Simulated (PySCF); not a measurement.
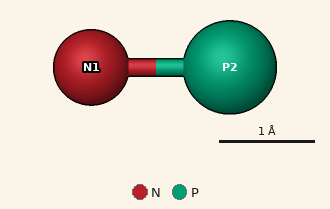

**Figure 1.** The structure as given in the input (ball-and-stick view, seen on its broad side; atoms are numbered from 1 in the order of the input). Bond lengths as drawn: N–P 1.46 Å.

**Geometry relaxation, with input and output: PN**

System: PN, SMILES N#P.
Method: BHandHLYP/def2-TZVP geometry optimisation, gas phase (PySCF 2.14.0).

## Input
```
{"job": {"xc": "BHandHLYP", "basis": "def2-TZVP", "grid": 1, "kind": "geom"}, "charge": 0, "multiplicity": 1}
N      0.730558    -0.002962    -0.002757
P     -0.727801     0.004230    -0.011391
```

The first line tells a small driver script what to run in PySCF; the rest is the geometry in Å.

Launch command:
```bash
OMP_NUM_THREADS=1 python <driver script> task.json out
```

## The program's output
```
step   0  E = -396.05779985  max force = 0.006738
step   1  E = -396.05782675  max force = 0.000694
step   2  E = -396.05782703  max force = 0.000081
optimisation converged
```

## Trajectory as extended XYZ (Å, eV, eV/Å), 3 frames, from step=0 to step=2
```
2
Properties=species:S:1:pos:R:3:forces:R:3 step=0 energy=-10777.28168
N     0.7306   -0.0030   -0.0028    0.3465  -0.0017   0.0021
P    -0.7278    0.0042   -0.0114   -0.3465   0.0017  -0.0021
2
Properties=species:S:1:pos:R:3:forces:R:3 step=1 energy=-10777.28241
N     0.7325   -0.0038   -0.0019    0.0357  -0.0002   0.0002
P    -0.7297    0.0036   -0.0107   -0.0357   0.0002  -0.0002
2
Properties=species:S:1:pos:R:3:forces:R:3 step=2 energy=-10777.28242
N     0.7327   -0.0038   -0.0019    0.0041  -0.0001   0.0001
P    -0.7299    0.0036   -0.0107   -0.0041   0.0001  -0.0001
```

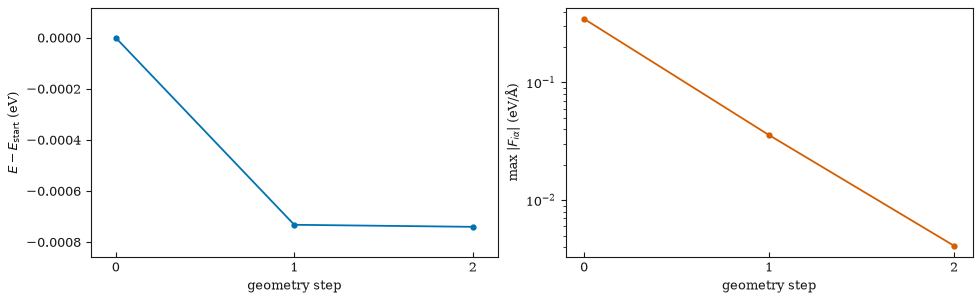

**Figure 2.** Progress of the relaxation, step by step (steps are counted from 0). No atom moves by more than 0.005 Å after the best rigid fit. Among the contacts that change: N1–P2 1.458 → 1.463 Å. Over 2 geometry steps the energy falls by 0.001 eV. Largest force component: 0.35 eV/Å at the start, 0.0041 eV/Å at the end. (Atoms are counted from 1 in the order of the input.)

## Key numbers

```tsv
quantity	value
outcome	converged
total energy	−396.057827 hartree
dipole moment	3.07 D
point group	Cinfv
hardware	1 CPU thread, shared host
wall time	1.3 s
peak memory	0.27 GiB
```

Hardware: one thread of Arm Neoverse V2. The machine was shared with other jobs.
